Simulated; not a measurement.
# A thicker film of RbCl (110) from two thinner ones

In a field along its normal an insulating film takes a dipole p. Written as a length, p/(ε₀AE), it should grow by 1 − 1/ε for each ångström added.

**Method.** Plane waves with PAW datasets (the program's set soft_2), PBEsol; rocksalt films relaxed at a bulk in-plane lattice constant near the measured one, then held in weak fields of both signs with a dipole correction (A is the cell's area, E the outer field).

| run | distance between the outer atoms (Å) | p/(ε₀AE) (Å) |
| --- | --- | --- |
| 5 units | 9.047 | 6.975 |
| 8 units | 15.953 | 10.981 |
| 12 units | 25.164 | ? |

Q: Estimate the withheld value from the rows shown.

Two rows fix a line: slope = (10.981 − 6.975) / (15.953 − 9.047) = 0.5801, intercept 1.7268. That slope means ε = 1/(1 − 0.5801) = 2.38. At 25.164 it gives 0.5801 × 25.164 + 1.7268 = 16.324 Å, beyond the rows fitted. Rounding of the rows alone allows about ±0.003 Å there; two rows can't show whether the line holds.

The run itself gives 16.326 Å: a miss of +0.002 Å, or 0.0 % of the value. The length is met to within 1 %, though ε is more sensitive than the length: the two thickest films give ε = 2.38.

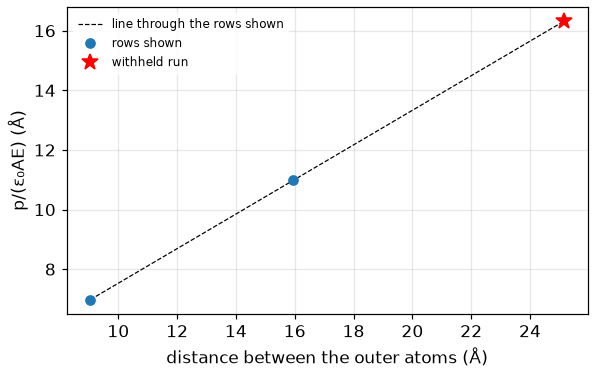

The fit and the withheld run.

**Limits.** This is the electronic response alone. A unit is one step of the cut along the normal (a plane, a pair of planes or a cell), and the layers relax along it, away from their bulk spacing where the functional's lattice constant differs from the one held.

Measured cost of this study's runs, whether or not they are used above (PBEsol, RbCl, k-mesh 6×4×1, cutoff 420 eV), all on 4 threads of Arm Neoverse V1, shared host:

| run | atoms | runs | wall time |
| --- | --- | --- | --- |
| relaxation of atoms | 10 | 3 | 40 to 54 s each |
| SCF | 10 | 3 | 17 to 20 s each |
| relaxation of atoms | 16 | 1 | 2.1 min |
| SCF | 16 | 3 | 41 to 47 s each |
| relaxation of atoms | 24 | 3 | 3.4 to 5.2 min each |
| SCF and DOS | 24 | 1 | 92 s |
| SCF | 24 | 2 | 1.8 min each |
